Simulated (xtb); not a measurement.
# Frequency calculation, with input and output: CH6FNSi (part 1 of 2)

CH6FNSi, SMILES NC(F)[SiH3], computed with GFN2-xTB (xtb 6.7.1 later snapshot).

The geometry was optimised with GFN2-xTB.

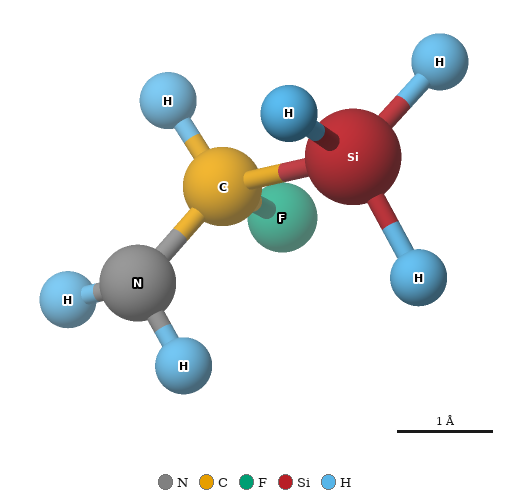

Figure 1. The structure (ball-and-stick view, seen at a tilt). Bond lengths as drawn: C–F 1.43 Å, C–H 1.10 Å, C–N 1.41 Å, C–Si 1.92 Å, H–N 1.01 Å and H–Si 1.46 Å.

## Input (mol.coord)
```
$coord
     -1.342177980015      2.156801117819     -1.189809362587  n
      0.859579722309      0.870388955741     -0.395141732659  c
      2.327424489612      0.035470159359     -2.495629011965  f
      0.062379859374     -2.026126556301      1.649598625970  si
     -2.519571841964      1.008546832713     -2.167950501954  h
     -0.953877055927      3.695057080526     -2.265706034381  h
      2.110918567513      2.207048935473      0.571339796519  h
     -1.597498876714     -3.658094037528      0.156337042290  h
     -1.221878014922     -1.073666794967      3.898845145805  h
      2.431605090862     -3.312217464938      2.243596238723  h
$end
```

## File xcontrol
```
$hess
   step=0.05
$end
```

Hardware: 1 thread of Arm Neoverse V1, 24 GiB of memory available, shared host.

Run as:
```bash
xtb mol.coord -c 0 --uhf 0 --input xcontrol --hess -P 1 | tee out.txt
```

## Output
```
* xtb version 6.7.1
   ID    Z sym.   atoms
    1    7 n      1
    2    6 c      2
    3    9 f      3
    4   14 si     4
    5    1 h      5-10

           -------------------------------------------------
          |                Calculation Setup                |
           -------------------------------------------------

          program call               : xtb mol.coord -c 0 --uhf 0 --input xcontrol --hess -P 1
          coordinate file            : mol.coord
          omp threads                :                     1

           -------------------------------------------------
          |                 G F N 2 - x T B                 |
           -------------------------------------------------

      * Hamiltonian:
        H0-scaling (s, p, d)           1.850000    2.230000    2.230000
        zeta-weighting                 0.500000
      * Dispersion:
        s8                             2.700000
        a1                             0.520000
        a2                             5.000000
        s9                             5.000000
      * Repulsion:
        kExp                           1.500000    1.000000
        rExp                           1.000000
      * Coulomb:
        alpha                          2.000000
        third order                    shell-resolved
        anisotropic                    true
        a3                             3.000000
        a5                             4.000000
        cn-shift                       1.200000
        cn-exp                         4.000000
        max-rad                        5.000000

          ...................................................
          :                      SETUP                      :
          :.................................................:
          :  # basis functions                  28          :
          :  # atomic orbitals                  27          :
          :  # shells                           15          :
          :  # electrons                        26          :
          :  max. iterations                   250          :
          :  Hamiltonian                  GFN2-xTB          :
          :  restarted?                      false          :
          :  GBSA solvation                  false          :
          :  PC potential                    false          :
          :  electronic temp.          300.0000000     K    :
          :  accuracy                    1.0000000          :
          :  -> integral cutoff          0.2500000E+02      :
          :  -> integral neglect         0.1000000E-07      :
          :  -> SCF convergence          0.1000000E-05 Eh   :
          :  -> wf. convergence          0.1000000E-03 e    :
          :  Broyden damping             0.4000000          :
          :  net charge                          0          :
          :  unpaired electrons                  0          :
          ...................................................

 iter      E             dE          RMSdq      gap      omega  full diag
   1    -14.6086469 -0.146086E+02  0.564E+00    5.29       0.0  T
   2    -14.6768017 -0.681548E-01  0.273E+00    4.85       1.0  T
   3    -14.6784773 -0.167562E-02  0.192E+00    5.42       1.0  T
   4    -14.6790115 -0.534239E-03  0.765E-01    5.41       1.0  T
   5    -14.6789705  0.410199E-04  0.523E-01    5.45       1.0  T
   6    -14.6792749 -0.304349E-03  0.111E-01    5.38       1.0  T
   7    -14.6792792 -0.437174E-05  0.399E-02    5.37       1.0  T
   8    -14.6792804 -0.113216E-05  0.847E-03    5.37       3.7  T
   9    -14.6792804 -0.683375E-07  0.357E-03    5.37       8.9  T
  10    -14.6792805 -0.364001E-07  0.527E-04    5.37      60.0  T
  11    -14.6792805 -0.883897E-10  0.303E-04    5.37     104.5  T

   *** convergence criteria satisfied after 11 iterations ***

         #    Occupation            Energy/Eh            Energy/eV
      -------------------------------------------------------------
         1        2.0000           -0.7848600             -21.3571
       ...           ...                  ...                  ...
         7        2.0000           -0.5057839             -13.7631
         8        2.0000           -0.4817541             -13.1092
         9        2.0000           -0.4509378             -12.2706
        10        2.0000           -0.4420669             -12.0293
        11        2.0000           -0.4411759             -12.0050
        12        2.0000           -0.4063596             -11.0576
        13        2.0000           -0.3932854             -10.7018 (HOMO)
        14                         -0.1958351              -5.3289 (LUMO)
        15                         -0.1931139              -5.2549
        16                         -0.1900484              -5.1715
        17                         -0.1048796              -2.8539
        18                         -0.1003923              -2.7318
       ...                                ...                  ...
        27                          0.6763719              18.4050
      -------------------------------------------------------------
                  HL-Gap            0.1974503 Eh            5.3729 eV
             Fermi-level           -0.2945602 Eh           -8.0154 eV

 SCC (total)                   0 d,  0 h,  0 min,  0.004 sec
 SCC setup                      ...        0 min,  0.000 sec (  1.517%)
 Dispersion                     ...        0 min,  0.000 sec (  0.996%)
 classical contributions        ...        0 min,  0.000 sec (  0.184%)
 integral evaluation            ...        0 min,  0.001 sec ( 13.092%)
 iterations                     ...        0 min,  0.002 sec ( 58.076%)
 molecular gradient             ...        0 min,  0.001 sec ( 24.511%)
 printout                       ...        0 min,  0.000 sec (  1.349%)

         :::::::::::::::::::::::::::::::::::::::::::::::::::::
         ::                     SUMMARY                     ::
         :::::::::::::::::::::::::::::::::::::::::::::::::::::
         :: total energy             -14.568268167726 Eh    ::
         :: gradient norm              0.000025102349 Eh/a0 ::
         :: HOMO-LUMO gap              5.372896845933 eV    ::
         ::.................................................::
         :: SCC energy               -14.679277681723 Eh    ::
         :: -> isotropic ES            0.041002763355 Eh    ::
         :: -> anisotropic ES          0.001244374427 Eh    ::
         :: -> anisotropic XC          0.002040637700 Eh    ::
         :: -> dispersion             -0.004831575030 Eh    ::
         :: repulsion energy           0.111009513997 Eh    ::
         :: add. restraining           0.000000000000 Eh    ::
         :: total charge              -0.000000000000 e     ::
         :::::::::::::::::::::::::::::::::::::::::::::::::::::

           -------------------------------------------------
          |                Numerical Hessian                |
           -------------------------------------------------
step length          :   0.05000
SCC accuracy         :   0.30000
Hessian scale factor :   1.00000
frozen atoms in %    :   0.00000    0
RMS gradient         :   0.00003
estimated CPU  time      0.00 min

writing file <hessian>, containing the non-mass-weighted Hessian matrix in atomic units (Eₕ/Bohr²).

 projected vibrational frequencies (cm⁻¹)
eigval :       -0.00    -0.00    -0.00    -0.00     0.00     0.00
eigval :       84.26   190.02   289.55   357.20   433.83   547.51
eigval :      555.70   672.11   746.68   764.38   774.37   833.63
eigval :      880.56  1067.86  1171.22  1262.99  1323.47  1566.89
eigval :     2271.53  2298.46  2304.83  2921.57  3395.41  3432.05
           -------------------------------------------------
          |                Property Printout                |
           -------------------------------------------------

    * Orbital Energies and Occupations

         #    Occupation            Energy/Eh            Energy/eV
      -------------------------------------------------------------
         1        2.0000           -0.7848611             -21.3572
         2        2.0000           -0.7378177             -20.0770
         3        2.0000           -0.6337613             -17.2455
         4        2.0000           -0.5807918             -15.8042
         5        2.0000           -0.5410599             -14.7230
         6        2.0000           -0.5316194             -14.4661
         7        2.0000           -0.5057838             -13.7631
         8        2.0000           -0.4817549             -13.1092
         9        2.0000           -0.4509386             -12.2707
        10        2.0000           -0.4420687             -12.0293
        11        2.0000           -0.4411775             -12.0050
        12        2.0000           -0.4063598             -11.0576
        13        2.0000           -0.3932853             -10.7018 (HOMO)
        14                         -0.1958381              -5.3290 (LUMO)
        15                         -0.1931170              -5.2550
        16                         -0.1900517              -5.1716
        17                         -0.1048823              -2.8540
        18                         -0.1003952              -2.7319
        19                          0.0380645               1.0358
        20                          0.0859539               2.3389
        21                          0.1427357               3.8840
        22                          0.2120206               5.7694
        23                          0.2183106               5.9405
        24                          0.2942374               8.0066
       ...                                ...                  ...
        27                          0.6763694              18.4049
      -------------------------------------------------------------
                  HL-Gap            0.1974472 Eh            5.3728 eV
             Fermi-level           -0.2945617 Eh           -8.0154 eV

     #   Z          covCN         q      C6AA      α(0)
     1   7          2.647    -0.341    28.779     7.967
     2   6          3.483     0.099    20.697     6.792
     3   9          0.787    -0.317    12.513     4.178
     4  14          3.653     0.451    98.722    19.048
     5   1          0.860     0.151     1.396     1.851
     6   1          0.860     0.155     1.365     1.830
     7   1          0.924     0.021     2.712     2.576
     8   1          0.918    -0.073     4.699     3.390
     9   1          0.919    -0.076     4.794     3.424
    10   1          0.919    -0.070     4.625     3.364
```

Timing: the xtb run behind this (10 atoms in its input) took 0.23 s of wall time on one thread of Arm Neoverse V1. The machine was shared with other jobs.
